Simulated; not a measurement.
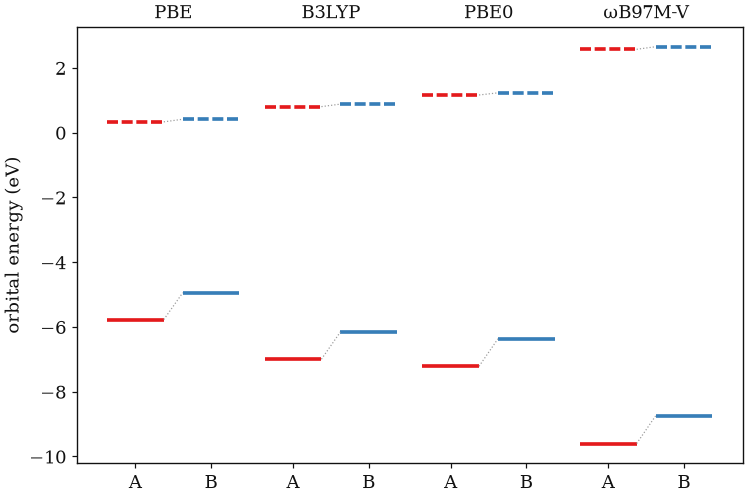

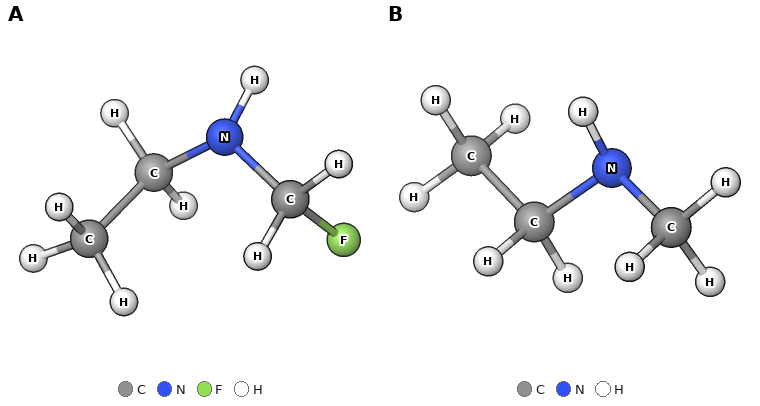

One change: A, C₃H₈FN (SMILES CCNCF), becomes B, C₃H₉N (SMILES CCNC). F on C is replaced by H. HOMO (solid) and LUMO (dashed) computed in def2-TZVPP at PBE0-D4/def2-TZVP geometries, both minima by their frequencies, gas phase. Empty levels above zero depend strongly on the basis.

Q: What does the change do to HOMO and LUMO?

A: PBE: the HOMO rises by 0.83 eV, the LUMO rises by 0.08 eV, and the separation goes from 6.11 to 5.36 eV. B3LYP: the HOMO rises by 0.84 eV, the LUMO rises by 0.08 eV, and the separation goes from 7.80 to 7.04 eV. PBE0: the HOMO rises by 0.85 eV, the LUMO rises by 0.07 eV, and the separation goes from 8.38 to 7.59 eV. ωB97M-V: the HOMO rises by 0.85 eV, the LUMO rises by 0.08 eV, and the separation goes from 12.17 to 11.40 eV.

Q: Do the functionals agree on the effect?

A: They agree on the direction for both levels; the HOMO shift lies between 0.83 and 0.85 eV and the LUMO shift between 0.07 and 0.08 eV, while the separations themselves differ by up to 6.1 eV between functionals.

Caveats: one conformer of each flexible molecule.
